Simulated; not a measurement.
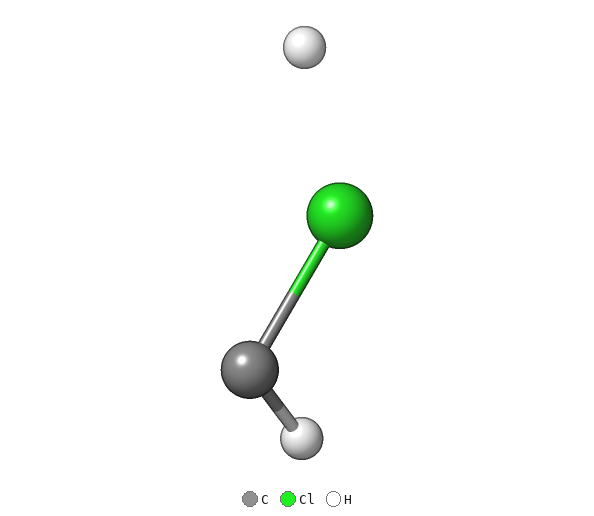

The picture comes from a calculation with the program.

A ball-and-stick model of a molecule.

State: charge −1, singlet.

Question: Count the atoms of each element.

Answer: CH₂Cl⁻, 4 atoms: 1 carbon, 2 hydrogen and 1 chlorine. Judged by distances it falls into 2 fragments: CHCl, H.

Question: Count the bonded pairs by element.

Answer: 1 C–Cl, 1 C–H. Sticks follow a distance rule.

Question: How many atoms are distinct by symmetry?

Answer: 4: 1 C, 1 Cl, 1 H, 1 H.

Question: What is the point group of this geometry?

Answer: C1.

Cost: the run behind this (4 atoms in its input) needed 15 s (wall time) on 2 threads of Intel Xeon at 2.5 GHz. The host was shared, so the time is rough. The program was a development build.
